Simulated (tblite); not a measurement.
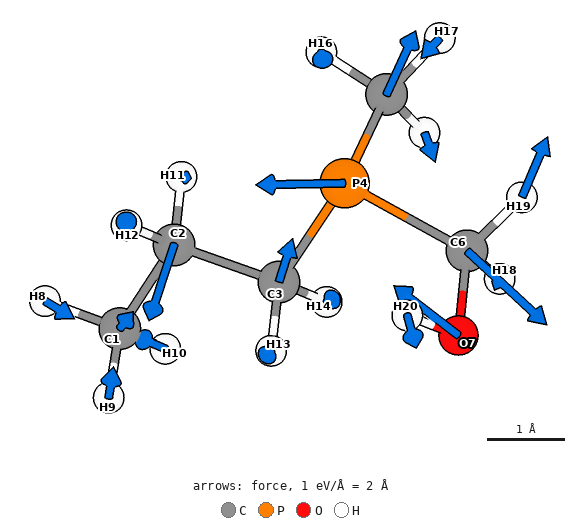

Starting geometry of C5H13OP with the computed forces as blue arrows. A ball-and-stick model, seen at a tilt.

Level of theory: GFN2-xTB geometry optimisation, gas phase (tblite 0.8.0). 

Question: What follows when this structure is relaxed?

Answer: It isn't relaxed: the largest force vector, on a C atom, is 0.74 eV/Å. The final displacements have little in common with the starting forces (cosine between the two patterns 0.27). The energy falls by 7.57 kJ/mol in 52 geometry steps. An H atom moves most after the best rigid fit: 0.24 Å. By element the largest moves are H 0.24 Å, O 0.14 Å, P 0.06 Å, C 0.05 Å. Among the contacts that change: C–P 1.851 → 1.877 Å, C–C 1.539 → 1.524 Å, C–P 1.837 → 1.852 Å, C–O 1.416 → 1.405 Å. Among the angles between lasting bonds that change: C–O–H 104.8° → 108.7°, O–C–H 108.0° → 111.2°, P–C–O 113.7° → 111.4°. Among other motions, groups turn about C–O by about 25°.
